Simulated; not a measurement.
# What other settings do to the phonons of W2N monolayer

Wanted: the effect of changed and faulty phonon settings on W2N monolayer.

Calculated with an electronic-structure code; DFT PBEsol, scalar-relativistic, plane waves, PAW; PAW set soft_1.

## (1) Starting point

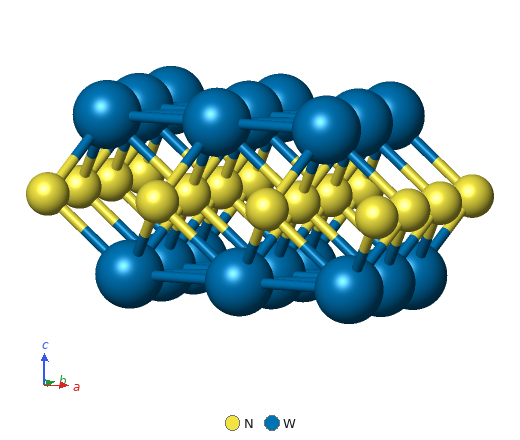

The cell as given, slightly off an axis (nitrogen yellow, tungsten blue). 3×3×1 cells are drawn. Some periodic images of atoms are drawn too.

The cell holds 3 atoms: 1 N and 2 W. Its edges and angles: a = 2.757 Å, b = 2.757 Å, c = 28.600 Å, α = 90.0°, β = 90.0°, γ = 120.0°. It derives from W2N. Vacuum lies along c.

## (2) Linear response at the zone centre

The cell comes from relaxations at this level that are not shown. The zone centre comes first: it holds the modes that light can see, as far as symmetry allows. No field response is asked, since the mesh shows no gap.

input.yaml

```yaml
crystal:
  lattice:
    - [2.7570046102, 0.0, 0.0]
    - [-1.3785023051, 2.3876360308, 0.0]
    - [0.0, 0.0, 28.6]
  atoms:
    - { symbol: "N", position: [0.0, 0.0, 0.3496503497] }
    - { symbol: W, position: [0.3333333333, 0.6666666667, 0.3999307617] }
    - { symbol: W, position: [0.6666666667, 0.3333333333, 0.2993699377] }
  periodic: [true, true, false]
kpoints:
  mp_grid: { grid: [18, 18, 1] }
hamiltonian:
  xc: pbesol
  pseudopotentials: { kind: paw, paw: { folder: soft_1 }, xc_functional: pbe }
scf:
  occupations: { method: methfessel_paxton, width: 0.2 }
output:
  eigenvalues: true
phonons:
  method: dfpt
```

Started as:

```bash
dft run input.yaml --threads 4 --pin off --max-ram 16384MiB --backend cpu --events-out ev --progress --plain --runs-dir out
```

Numbers of over 12 decimals in the logs are rounded to 6 here.

The program printed:

```text
Warning: crystal.symmetry: narrowed to the stabiliser of the run's FFT grids — unitary ops 12 → 6. A phonons.method: dfpt run fills in the rows of the dynamical matrix that it does not solve by its symmetry operations, which is exact only for operations that map its FFT grids onto themselves: filled in by any other, the frequencies could depend on the order in which like atoms are typed, or, by more than the grids' own error, on where the crystal sits among the grids' points. Excluded: 6 operations. The run can therefore solve more perturbations, solve them on more k-points, or both, and cost more. [rest of the remark cut]
Engine: dft, aarch64-unknown-linux-gnu
Pseudopotentials: kind: paw
Pseudopotential: N, paw, valence charge 5, recommended cutoff 420 eV (normal), soft_1/N.paw
Pseudopotential: W, paw, valence charge 14, recommended cutoff 420 eV (normal), soft_1/W.paw
Functional definition: PBEsol
  exchange = pbesol_x
  correlation = pbesol_c
Crystal: 3 atoms, lattice volume = 188.266 Å³
Basis set: ecut = 420 eV, 3677 PW (Γ), exchange–correlation on 40×40×384 points (8 copies of the dense FFT grid, shifted against one another)
Bands: 21, of which v1, the nominal top of the filled ones, is band 17 counted from 1 (16 counted from 0)
Symmetry: 12 space group operations
k-points: 91 of 324 (irreducible under 2 space group operations, time reversal used)
Non-local potential: N, projectors of the file, l = 0: 2, l = 1: 2, l = 2: 1
Non-local potential: W, projectors of the file, l = 0: 3, l = 1: 2, l = 2: 2, l = 3: 1
PAW form: soft (Blöchl's): semilocal exchange-correlation on the pseudo side does not see the compensation charge
PAW frozen core: N, regenerated for the run's functional, and the local potential with it (the file was generated under x = pbe(κ = 0.804, μ = 0.219515), c = pbe(β = 0.066725))
PAW frozen core: W, regenerated for the run's functional, and the local potential with it (the file was generated under x = pbe(κ = 0.804, μ = 0.219515), c = pbe(β = 0.066725))
PAW one-centre angular grid: N, 110 points (default); XC on 64 Gauss nodes
PAW one-centre angular grid: W, 590 points (default); XC on 64 Gauss nodes
Initial density: superposition of atomic densities (neutral atoms: chi_scale 0, normalization atom)
Initial wavefunctions: pseudopotential atomic-orbital guess
Functional: x = pbesol(κ = 0.804, μ = 0.123457), c = pbesol(β = 0.046)
SCF iter   1: F=—  HF=-20892.707703 eV  |F-HF|=—  |Δ(HF+E_count)|=         —  Δρ=5.31e-2  dr2=7.21e0  ethr=3.10e-3  ⟨swp⟩=12.0  Hψ=16100  notcnv=0
preconditioner: auto → LDOS  [metal: Δε(μ)=0.074 eV  Ē_g=8.419 eV  σ=0.200 eV  W_gap=0.30  n_scr=18 (ndim 8)  ℏωp=11.2 eV  f_vac=0.731  D(μ)=1.93/eV (n_scr^D=12)  β→1.0]
SCF iter   2: F=—  HF=-20891.187046 eV  |F-HF|=—  |Δ(HF+E_count)|=    1.52e0  S|Δr|=    0.00e0  Δρ=2.54e-2  dr2=9.13e-1  ethr=3.10e-3  ⟨swp⟩=4.3  Hψ=6558  notcnv=0  defer=23
SCF iter   3: F=—  HF=-20890.920357 eV  |F-HF|=—  |Δ(HF+E_count)|=   2.67e-1  S|Δr|=    0.00e0  Δρ=4.34e-3  dr2=3.78e-2  ethr=2.77e-3  ⟨swp⟩=3.2  Hψ=4965  notcnv=0
SCF iter   4: F=—  HF=-20890.921086 eV  |F-HF|=—  |Δ(HF+E_count)|=   7.29e-4  S|Δr|=    0.00e0  Δρ=1.63e-3  dr2=9.08e-3  ethr=1.14e-4  ⟨swp⟩=3.3  Hψ=4160  notcnv=0
SCF iter   5: F=—  HF=-20890.919134 eV  |F-HF|=—  |Δ(HF+E_count)|=   1.95e-3  S|Δr|=    0.00e0  Δρ=4.71e-4  dr2=2.83e-4  ethr=2.75e-5  ⟨swp⟩=3.8  Hψ=4343  notcnv=0
SCF iter   6: F=—  HF=-20890.919287 eV  |F-HF|=—  |Δ(HF+E_count)|=   1.53e-4  S|Δr|=    0.00e0  Δρ=1.60e-4  dr2=8.14e-5  ethr=8.59e-7  ⟨swp⟩=3.7  Hψ=4702  notcnv=0
SCF iter   7: F=—  HF=-20890.919274 eV  |F-HF|=—  |Δ(HF+E_count)|=   1.29e-5  S|Δr|=    0.00e0  Δρ=4.43e-5  dr2=5.39e-6  ethr=2.47e-7  ⟨swp⟩=4.1  Hψ=4164  notcnv=0
SCF iter   8: F=—  HF=-20890.919276 eV  |F-HF|=—  |Δ(HF+E_count)|=   1.70e-6  S|Δr|=    0.00e0  Δρ=1.50e-5  dr2=4.18e-7  ethr=1.63e-8  ⟨swp⟩=3.6  Hψ=4451  notcnv=0
SCF iter   9: F=—  HF=-20890.919399 eV  |F-HF|=—  |Δ(HF+E_count)|=   1.23e-4  S|Δr|=    0.00e0  Δρ=3.30e-6  dr2=3.00e-8  ethr=1.27e-9  ⟨swp⟩=4.3  Hψ=4663  notcnv=0
SCF iter  10: F=—  HF=-20890.919399 eV  |F-HF|=—  |Δ(HF+E_count)|=   2.68e-8  S|Δr|=    0.00e0  Δρ=5.75e-7  dr2=4.39e-10  ethr=9.10e-11  ⟨swp⟩=3.5  Hψ=4248  notcnv=0
SCF iter  11: F=—  HF=-20890.919399 eV  |F-HF|=—  |Δ(HF+E_count)|=   5.32e-9  S|Δr|=    0.00e0  Δρ=1.37e-7  dr2=2.84e-11  ethr=1.33e-12  ⟨swp⟩=4.6  Hψ=5324  notcnv=0
SCF iter  12: F=-20890.919399 eV  HF=-20890.919399 eV  |F-HF|=2.91e-11  |Δ(HF+E_count)|=  5.02e-10  S|Δr|=    0.00e0  Δρ=2.21e-8  dr2=5.43e-13  ethr=1.00e-12  ⟨swp⟩=15.7  Hψ=16772  notcnv=0
SCF 1 converged in 12 iterations: F = -20890.919399 eV  dr2 = 5.43e-13
  greatest PAW one-centre occupation: 0.999 electrons in one spin orbital (limit 2), on the W atom at site 2 (counted from 0), in its partial waves of l = 0
DFPT response loops at Γ: preconditioner auto → none (partly filled bands, converged f_vac=0.734); β = 0.50; Broyden in place of MSR1
SCF converged after 12 iterations
Stability not checked: this state was not tested for a lower state beside it, because cold or Methfessel-Paxton smearing, or corrected tetrahedra, fill the levels in a way that the test cannot read (fill_not_monotonic; see scf.lower_state_search)
Free energy (F): -20890.919399 eV
Harris-Foulkes:  -20890.919399 eV  (|F-HF|=2.91e-11)
Internal energy: -20890.919951 eV  (E = F + TS)
E sigma→0 (E₀):  -20890.919537 eV
Entropy (-TS):   0.000552 eV (0.184 meV/atom)
Fermi energy:    -5.413465 eV
--- Per-component energies (eV) ---
  E_band       = -1037.238802
  E_kinetic    = 972.441157
  E_local      = -84078.638414  (includes V_loc(G=0)·N_el)
  E_nonlocal   = -9.695497
  E_hartree    = 41481.069358
  E_xc         = -588.598507
  E_vxc        = -534.470787  (∫ρ·V_xc dr)
  E_paw        = -17025.733868  (= ΣΔE_a)
  E_vpaw       = -349.015099  (= ΣTr[D̂ρ^β])
  E_aug_tail   = 0.001131  (compensation charges beyond the density's cutoff)
  E_ewald      = 38357.762874
  E_core_change = 0.471814  (= ΣΔE_core)
  E_smearing   = 0.000552  (= −TS)
  E_closure    = 0.000000  (closes the sum)
  Σ components = -20890.919399   (vs F -20890.919399, Δ=0.00e0)
--- Band table (eV; the first three rows and the last of 91) ---
  k-point 0: bands = [... 13 lower, -6.8711, -6.7045, -6.5397, -6.4857, -6.4857, -4.7039, -4.7039, -3.7187]
  k-point 1: bands = [... 13 lower, -7.1050, -6.7759, -6.7251, -6.3614, -6.1479, -4.8633, -4.7425, -3.6314]
  k-point 2: bands = [... 13 lower, -7.7108, -6.9312, -6.5973, -5.9933, -5.9334, -5.1045, -4.7537, -3.4735]
  k-point 90: bands = [... 13 lower, -7.4498, -7.2210, -6.7627, -5.2412, -4.1303, -3.6773, -2.1851, -1.9850]
--- Phonons (Γ-DFPT): 6 representative perturbations + reference, on 91 of 324 k-points (Σ response iterations 33) ---
  ASR residual: 6.272e-5 → 0.000e0 eV/Å²; symmetrization residual: 1.279e-5 eV/Å²
  The last average, over the group as it would stand without the narrowing to the FFT grids, took up to 2.483e-7 eV/Å² of the zone centre's force constants
  ASR residual per site (eV/Å²): 5.61e-5 6.27e-5 6.24e-5
  Γ frequencies (cm⁻¹): 0.00 0.00 0.00 93.08 93.08 148.18 332.00 332.00 608.79
  non-analytic LO–TO correction: not included (Born effective charges unavailable; polar crystals: no LO–TO splitting at Γ)
```

Run time: 81 s. Hardware: 4 threads of Arm Neoverse V1, shared host; peak memory 1.3 GiB.

In the SCF lines HF is the Harris–Foulkes energy and dr2 the Hartree energy of the density residual, in eV; the loop may stop once dr2 is under the threshold and the program's other checks hold. Hψ counts applications of the Hamiltonian.

Numbers from this step:

```yaml
gap_on_the_k_mesh: 0 eV
sum_rule_residual_before_enforcement: 6.27e-5 eV/Å²
point_group: -3m
area_per_atom: 2.194 Å²
highest_optical_mode_at_the_zone_centre_no_lo_to_term: 608.8 cm⁻¹
lowest_optical_zone_centre_mode: 93.08 cm⁻¹
```

Patterns of degenerate modes are one choice out of their space. Modes at Γ, with each element's share of the kinetic energy:

```csv
mode,frequency (cm⁻¹),symmetry,N %,W %
1,0.0,acoustic,4,96
2,0.0,acoustic,4,96
3,0.0,acoustic,4,96
4,93.1,Eg,0,100
5,93.1,Eg,0,100
6,148.2,A1g,0,100
7,332.0,Eu,96,4
8,332.0,Eu,96,4
9,608.8,A2u,96,4
```

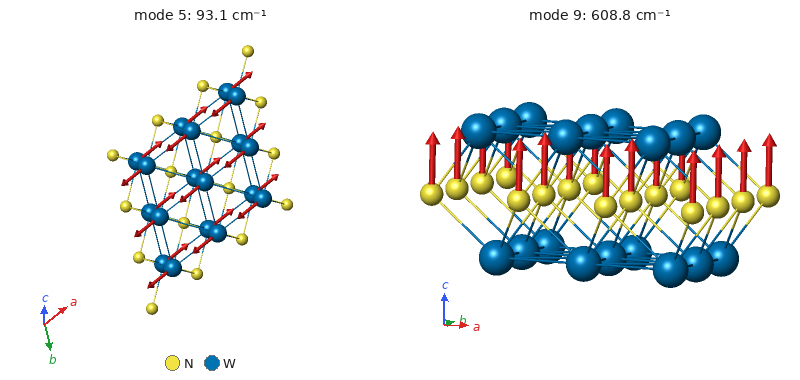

Displacement patterns of modes 5 and 9 at Γ; arrows are exaggerated. 3×3×1 cells are drawn. Some periodic images of atoms are drawn too.

Before it was imposed, the acoustic sum rule was missed by 6.3e-5 eV/Å². Small misses are needed for a sound result but don't prove that mesh and cutoff are converged. The lowest optical mode is real, 93.1 cm⁻¹.

## (3) Phonons on a q mesh

Stability and thermal properties need the whole zone. Linear response on a 6×6×1 q mesh gives force constants as far as a supercell of that size would.

input.yaml, as its differences from that of step 2:

```diff
@@ -21 +21,10 @@
   method: dfpt
+  qmesh: [6, 6, 1]
+  temperatures: { t_max: 1000, t_step: 50 }
+  qpath:
+    path:
+      - [0.0, 0.0, 0.0]
+      - [0.5, 0.0, 0.0]
+      - [0.33333333, 0.33333333, 0.0]
+      - [0.0, 0.0, 0.0]
+    npoints: 10
```

The program printed:

```text
[...]
Crystal: 3 atoms, lattice volume = 188.266 Å³
Basis set: ecut = 420 eV, 3677 PW (Γ), exchange–correlation on 40×40×384 points (8 copies of the dense FFT grid, shifted against one another)
Bands: 21, of which v1, the nominal top of the filled ones, is band 17 counted from 1 (16 counted from 0)
Symmetry: 12 space group operations
k-points: 37 of 324 (irreducible under 6 space group operations, time reversal used)
[...]
SCF iter   1: F=—  HF=-20892.707812 eV  |F-HF|=—  |Δ(HF+E_count)|=         —  Δρ=5.31e-2  dr2=7.21e0  ethr=3.10e-3  ⟨swp⟩=11.9  Hψ=6554  notcnv=0
[...]
SCF iter  12: F=-20890.919399 eV  HF=-20890.919399 eV  |F-HF|=7.28e-12  |Δ(HF+E_count)|=  3.86e-10  S|Δr|=    0.00e0  Δρ=2.53e-8  dr2=8.05e-13  ethr=1.00e-12  ⟨swp⟩=15.6  Hψ=6781  notcnv=0
SCF 1 converged in 12 iterations: F = -20890.919399 eV  dr2 = 8.05e-13
[...]
phonons: the bands overlap, so this run is a metal and interpolates without the dipole-dipole term. If the crystal is really an insulator or semiconductor, its LO-TO splitting is missing
NSCF: frozen V_eff on 37 k-points
WARN: eigensolver did not converge (k=7): 1 band(s) unlocked after 2 eigensolves, warm-restarted (20 sweeps on the last) at ethr=1.42e-12 eV (storage-precision floor; scheduled 1.00e-12 eV) (lowest unlocked band 20, counted from 0; max residual 1.94e-5 eV among the unlocked bands, 1.94e-5 eV over every band; other slots of this pass that fall short are told together in one closing line; warning suppressed until the next SCF loop or pass starts)
WARN: eigensolver did not converge in 2 slots of this pass, the one above among them; of largest residual over every band (k=8): 1 band(s) unlocked (lowest unlocked band 20, counted from 0; max residual 2.00e-4 eV among the unlocked bands, 2.00e-4 eV over every band); of lowest unlocked band (k=7): band 20
[...]
DFPT response loops at q = (0, 0, 0) (fractional): preconditioner auto → none (partly filled bands, converged f_vac=0.734); β = 0.50; Broyden in place of MSR1
[...]
SCF converged after 12 iterations
[...]
Free energy (F): -20890.919399 eV
[...]
Internal energy: -20890.919951 eV  (E = F + TS)
E sigma→0 (E₀):  -20890.919537 eV
Entropy (-TS):   0.000552 eV (0.184 meV/atom)
Fermi energy:    -5.413465 eV
[...]
--- Band table (eV; the first three rows and the last of 37) ---
  k-point 0: bands = [... 13 lower, -6.8711, -6.7045, -6.5397, -6.4857, -6.4857, -4.7039, -4.7039, -3.7187]
  k-point 1: bands = [... 13 lower, -7.1050, -6.7759, -6.7251, -6.3614, -6.1479, -4.8633, -4.7425, -3.6314]
  k-point 2: bands = [... 13 lower, -7.7108, -6.9312, -6.5973, -5.9933, -5.9334, -5.1045, -4.7537, -3.4735]
  k-point 36: bands = [... 13 lower, -7.0584, -7.0584, -6.7900, -4.7186, -4.7186, -3.0445, -3.0445, -2.2050]
--- Phonons (Γ-DFPT): 6 representative perturbations + reference (Σ response iterations 26) ---
  ASR residual: 4.861e-5 → 0.000e0 eV/Å²; symmetrization residual: 2.238e-6 eV/Å²
[...]
ASR residual per site (eV/Å²): 4.86e-5 6.62e-6 7.20e-6
  Γ frequencies (cm⁻¹): 0.00 0.00 0.00 93.08 93.08 148.18 332.00 332.00 608.79
--- Phonons (arbitrary-q DFPT): 7 irreducible q on the 6×6×1 mesh ---
  q = [0.0000, 0.0000, 0.0000] (star 1, of the zone-centre solve; hermiticity 2.43e-7, symmetrization 1.34e-13, taken by the last average 2.97e-8): 0.00 0.00 0.00 93.08 93.08 148.18 332.00 332.00 608.79
  q = [0.0000, 0.1667, 0.0000] (star 6, 9 solved perturbations on 171 of 324 k-point pairs; hermiticity 5.81e-7, symmetrization 2.32e-10, taken by the last average 3.47e-8): 42.45 68.06 81.08 89.32 118.95 146.84 306.99 351.31 591.43
[...]
q = [0.1667, 0.1667, 0.0000] (star 6, 6 solved perturbations in 1485 linear systems a pass and spin channel, the states on 324 of 324 k-point pairs; hermiticity 3.08e-7, symmetrization 1.62e-10, taken by the last average 8.21e-8): 76.32 78.01 89.90 117.49 155.12 172.13 346.89 437.72 592.27
[...]
sum rule: each row above includes the acoustic sum rule's correction from the zone centre's row sums; it moved no ω² by more than (0.97 cm⁻¹)²
  mesh force constants: q→R imaginary residual 4.19e-18; ASR residual 4.861e-5 → 0.000e0 eV/Å²; symmetrization residual 1.421e-14 eV/Å²
  interpolated dispersion: 31 rows × 9 modes
  density of states and harmonic sums: on the 30×30×1 q-mesh, interpolated from the force constants of a 6×6×1 supercell (no non-analytic term)
  largest difference from the sums on the solved wave vectors: F 1.12e-2 eV, S 1.12e-5 and C_V 1.28e-6 eV/K
  zero-point energy: 0.131389 eV/cell   skipped modes (ω ≤ 0): 47, of them read as no rigid motion or as one in doubt: 44 (4.967e-1 modes/cell left out, lowest -81.17 cm⁻¹)   left out of the sums: 5.56e-2 of the cell's modes: C_V's classical limit lies that fraction below 3 k_B per atom; for a crystal, a wire or a layer, F and S can be off by more, and a phonons.interpolated_qmesh denser along its periods is the remedy for the sampling
```

It took 18 min on 4 threads; peak memory 2.7 GiB; 69 min of CPU time.

Numbers from this step:

- sum-rule residual before enforcement: 4.86e-5 eV/Å²
- lowest frequency on the path: -81.17 cm⁻¹
- highest frequency on the path or at a solved wavevector: 608.8 cm⁻¹
- lowest mode on the q mesh (acoustic modes at Γ apart): -81.17 cm⁻¹

Frequencies (cm⁻¹) solved at each irreducible wavevector; negative means imaginary. Frequencies by wavevector, by row:

```csv
q in reciprocal lattice units,star,mode 1,mode 2,mode 3,mode 4,mode 5,mode 6,mode 7,mode 8,mode 9
0 0 0,1,0,0,0,93.1,93.1,148.2,332,332,608.8
0 0.1667 0,6,42.5,68.1,81.1,89.3,119,146.8,307,351.3,591.4
0 0.3333 0,6,47.4,105.4,117.8,121.6,166.1,182.9,353.4,486.4,570
0 -0.5 0,3,-81.2,135.6,142.9,163.8,184.6,206.8,392.6,503.7,585
0.1667 0.1667 0,6,76.3,78,89.9,117.5,155.1,172.1,346.9,437.7,592.3
0.1667 0.3333 0,12,-58.3,120,140.9,147.9,176.1,196.8,402.1,502.5,564.1
0.3333 0.3333 0,2,84.7,84.7,164.5,167.1,167.1,193.7,490.1,490.1,556.9
```

Symmetry leaves 7 wavevectors to solve. The lowest mode among them, the acoustic zeros apart, lies at q = (0, -0.5, 0) and is imaginary, 81.2i cm⁻¹, so the energy falls along it.

## (4) Test: the unrelaxed cell

The change under test: the unrelaxed cell. Away from rest the second derivatives are not those of a minimum. Against the base run the input also has a 2×2×1 q mesh and a cap on SCF iterations.

The program solves this slab on a cell height of its own, 28.6 Å, in place of the one typed.

input.yaml, the sections that differ from step 3:

```yaml
crystal:
  lattice:
    - [2.9, 0.0, 0.0]
    - [-1.45, 2.51147, 0.0]
    - [0.0, 0.0, 20.0]
  atoms:
    - { symbol: "N", position: [0.0, 0.0, 0.5] }
    - { symbol: W, position: [0.333333, 0.666667, 0.56] }
    - { symbol: W, position: [0.666667, 0.333333, 0.44] }
  periodic: [true, true, false]
scf:
  occupations: { method: methfessel_paxton, width: 0.2 }
  max_iter: 90
phonons:
  method: dfpt
  qmesh: [2, 2, 1]
  temperatures: { t_max: 1000, t_step: 50 }
  qpath:
    path:
      - [0.0, 0.0, 0.0]
      - [0.5, 0.0, 0.0]
      - [0.33333333, 0.33333333, 0.0]
      - [0.0, 0.0, 0.0]
    npoints: 10
# kpoints, hamiltonian, output: as in step 3
```

The program printed:

```text
Warning: crystal.periodic: the lattice vector that does not repeat stood 0.000° off the slab's normal, 20.000 Å along it as the deck builds it. The run solves the slab on a vector along the normal, 28.600 Å long, with every atom where it was (on the deck's vector they left 17.60 Å outside them, and the widest stretch free of ions among them is 1.20 Å). A fractional position that the run reports is one of the run's ce [...]
Warning: the atoms were moved onto the symmetric positions of the space group found under crystal.symmetry.tolerance 1.0e-5 (fractional; no operation is sought that the atoms, as they stand in a round, miss by more than twice it, and no atom is moved by as much as it), and the run uses the moved positions. Before a round's move an operation carried an atom to 2.90e-6 Å from where it should land, the largest such dist [...]
[...]
crystal.periodic: the lattice vector that does not repeat stood 0.000° off the slab's normal, 20.000 Å along it as the deck builds it. The run solves the slab on a vector along the normal, 28.600 Å long, with every atom where it was (on the deck's vector they left 17.60 Å outside them, and the widest stretch free of ions among them is 1.20 Å). A fractional position that the run reports is one of the run's cell, which [...]
[...]
Crystal: 3 atoms, lattice volume = 208.301 Å³
Basis set: ecut = 420 eV, 4067 PW (Γ), exchange–correlation on 40×40×384 points (8 copies of the dense FFT grid, shifted against one another)
Bands: 21, of which v1, the nominal top of the filled ones, is band 17 counted from 1 (16 counted from 0)
Symmetry: 12 space group operations
k-points: 37 of 324 (irreducible under 6 space group operations, time reversal used)
[...]
SCF iter   1: F=—  HF=-20892.339959 eV  |F-HF|=—  |Δ(HF+E_count)|=         —  Δρ=5.07e-2  dr2=8.49e0  ethr=3.10e-3  ⟨swp⟩=12.3  Hψ=14519  notcnv=0
automatic band count: the SCF goes on with 25 bands, as 21 were too few: they end inside the smearing window of the response
[...]
SCF iter   2: F=—  HF=-20892.173141 eV  |F-HF|=—  |Δ(HF+E_count)|=   1.67e-1  S|Δr|=    0.00e0  Δρ=5.48e-2  dr2=8.85e0  ethr=3.10e-3  ⟨swp⟩=5.9  Hψ=3499  notcnv=0  defer=65
[...]
SCF iter  12: F=-20890.425587 eV  HF=-20890.425587 eV  |F-HF|=0.00e0  |Δ(HF+E_count)|=  2.62e-10  S|Δr|=    0.00e0  Δρ=1.93e-8  dr2=1.43e-12  ethr=1.00e-12  ⟨swp⟩=25.6  Hψ=8523  notcnv=0
SCF 1 converged in 12 iterations: F = -20890.425587 eV  dr2 = 1.43e-12
[...]
SCF converged after 12 iterations
[...]
Free energy (F): -20890.425587 eV
[...]
Internal energy: -20890.421981 eV  (E = F + TS)
E sigma→0 (E₀):  -20890.424685 eV
Entropy (-TS):   -0.003606 eV (-1.202 meV/atom)
Fermi energy:    -5.178302 eV
[...]
--- Band table (eV; the first three rows and the last of 37) ---
  k-point 0: bands = [... 13 lower, -7.1270, -6.8920, -6.8920, -6.6358, -4.8873, -4.8873, -4.7262, -4.1452, ... 4 higher]
  k-point 1: bands = [... 13 lower, -7.1581, -7.0089, -6.7995, -6.7527, -5.2068, -4.9860, -4.3651, -3.9728, ... 4 higher]
  k-point 2: bands = [... 13 lower, -7.6614, -7.1437, -6.6822, -6.5315, -5.2371, -5.0870, -4.4485, -3.6531, ... 4 higher]
  k-point 36: bands = [... 13 lower, -7.4797, -7.4797, -6.1808, -4.2227, -4.2227, -3.2242, -3.2242, -0.7031, ... 4 higher]
  ° read free of the cell's end (the report's vacuum.weakly_bound_levels)
[...]
ASR residual: 4.085e-5 → 0.000e0 eV/Å²; symmetrization residual: 2.957e-6 eV/Å²
[...]
ASR residual per site (eV/Å²): 4.09e-5 4.13e-6 5.18e-6
  Γ frequencies (cm⁻¹): 0.00 0.00 0.00 86.44 86.44 179.74 351.33 351.33 739.21
--- Phonons (arbitrary-q DFPT): 2 irreducible q on the 2×2×1 mesh ---
[...]
interpolated dispersion: 31 rows × 9 modes
[...]
```

The job ended after 3 min (4 threads; peak memory 1.3 GiB).

The run finished. A setting was moved off its sound value on purpose, so it serves as a test and not as the result.

The fault put into the input: phonons at the unrelaxed input cell.

(Part 1 of 2 ends here.)

[Logs are printed without paths, hosts, clocks, repeated set-up lines and the standing remarks that a program may print on its own settings, such as how far it seeks lower states.]

[Hosts, paths, dates, database ids (printed as entryN), source tags and the programs' standing remarks are cut or masked in the printed files.]
